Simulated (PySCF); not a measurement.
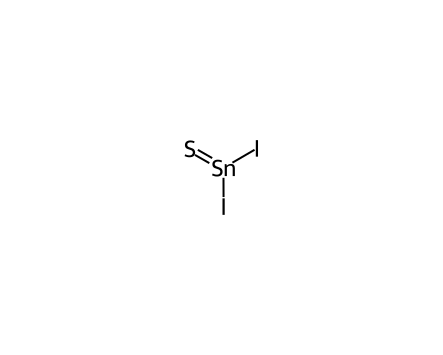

2D structure.

**Write the SMILES.**

[S]=[Sn]([I])[I]

**Give the formula, hydrogens included.**

SnSI2.

**An optimisation with PBE0/def2-SVP with core potentials gave a structure of which point group?**

C2v.

The parts below concern this one geometry. Atoms keep their numbers from picture to picture. The geometry was computed by an optimisation with PBE0/def2-SVP with core potentials.

**Geometry**

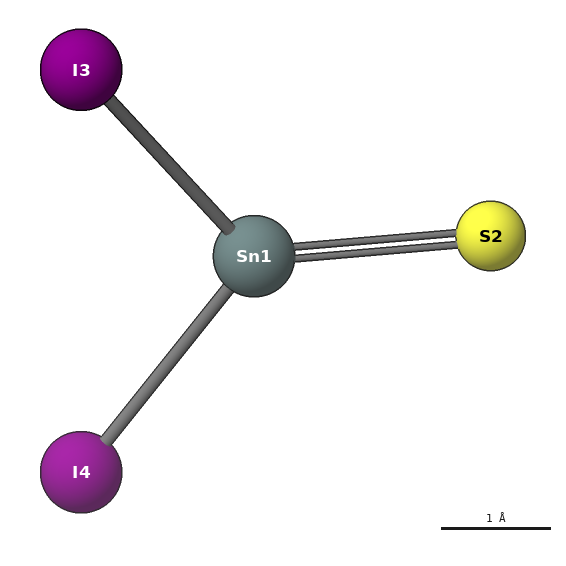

Atoms carry their numbers in the input.

**What is the geometry at Sn1?**

Sn1 has 3 neighbours (S2 at 2.22, I3 at 2.68, I4 at 2.68 Å); the arrangement is trigonal planar.

**Charges**

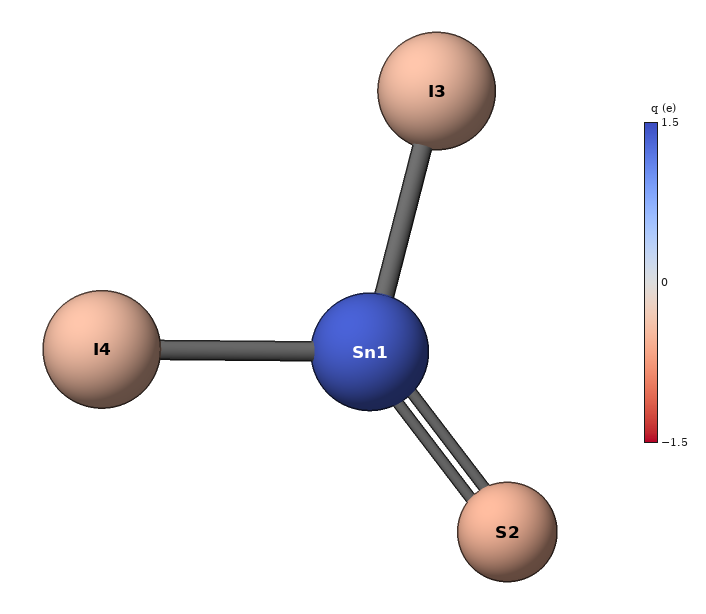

Atoms are coloured by their atomic polar tensor charges. Properties computed with RKS-based PBE0, Sn def2-SVP with ECP28, S def2-SVP, I def2-SVP with ECP28; scalar-relativistic core potentials; density fitting (PySCF 2.14.0).

List the atomic polar tensor charges.

```csv
atom,value (e)
Sn1,1.36
S2,−0.51
I3,−0.42
I4,−0.42
```

**Electronic properties**

Method: RKS-based PBE0, Sn def2-SVP with ECP28, S def2-SVP, I def2-SVP with ECP28; scalar-relativistic core potentials; density fitting (PySCF 2.14.0).

Predict the main results.

- dipole moment: 2.16 D
- HOMO energy (Kohn–Sham orbital): −7.28 eV
- LUMO energy (Kohn–Sham orbital): −3.66 eV
- HOMO–LUMO gap: 3.62 eV
- mean static polarisability: 111.4 bohr³
- ideal-gas entropy at 298 K (rigid rotor, harmonic): 384.2 J/(mol K)
- harmonic zero-point energy: 6.7 kJ/mol

**Vibrations**

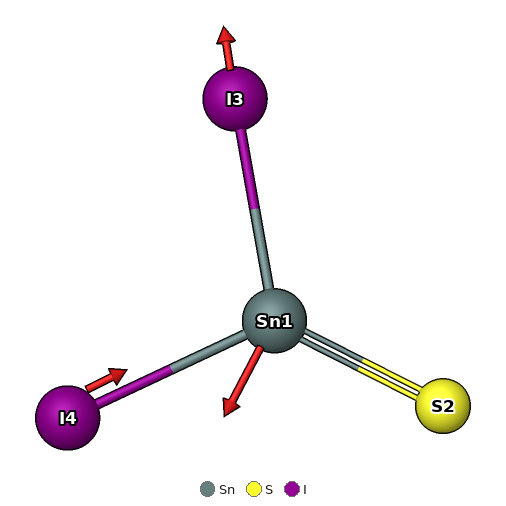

The arrows show one normal mode. Harmonic vibrations computed with RKS-based PBE0, Sn def2-SVP with ECP28, S def2-SVP, I def2-SVP with ECP28; scalar-relativistic core potentials; density fitting (PySCF 2.14.0) at a stationary point of the same level.

**Estimate its harmonic wavenumber.**

217 cm⁻¹, infrared intensity 48 km/mol; it is mode 5 of 6 counted from the lowest.

The PySCF run behind this (4 atoms in its input) took 80 s on 4 threads (processor not recorded).
